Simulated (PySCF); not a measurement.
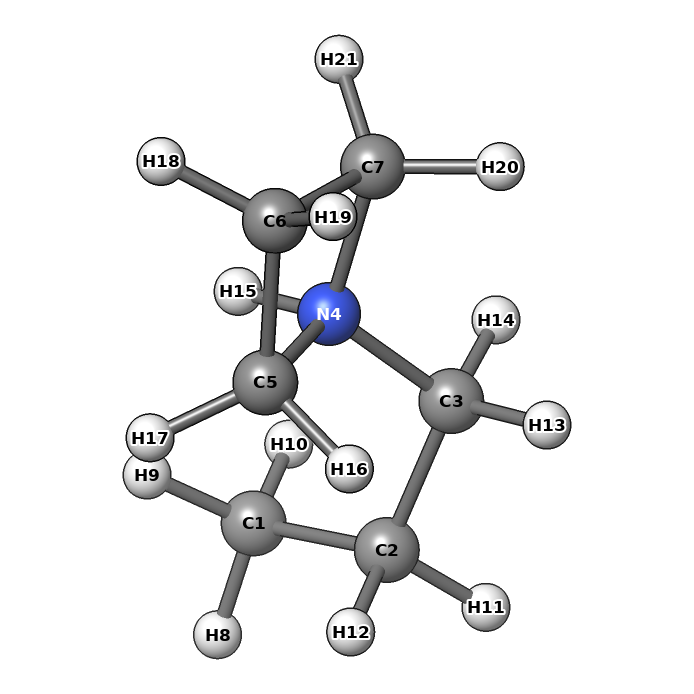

Charge +1, singlet. The geometry was computed by an optimisation with PBE0-D3(BJ)/def2-SVP. No frequency run is at hand to confirm it as a minimum. Electric field gradients from the ground-state density, PBE0/pcSseg-1 in dichloromethane (IEF-PCM) (PySCF 2.14.0), non-relativistic apart from any core potentials.

Give the largest field-gradient component, the quadrupole coupling constant and the asymmetry for 14N at N4 (Q = 20.44 mb), 2H at H8 (Q = 2.86 mb), 2H at H9 (Q = 2.86 mb).

```csv
atom,V_zz (a.u.),e²qQ/h (MHz),η
N4,0.105,0.506,0.53
H8,0.294,0.198,0.02
H9,0.283,0.190,0.05
```

The PBE0/pcSseg-1 NMR shielding run behind this (21 atoms in its input) took 48 s (wall time) on one thread (processor not recorded).
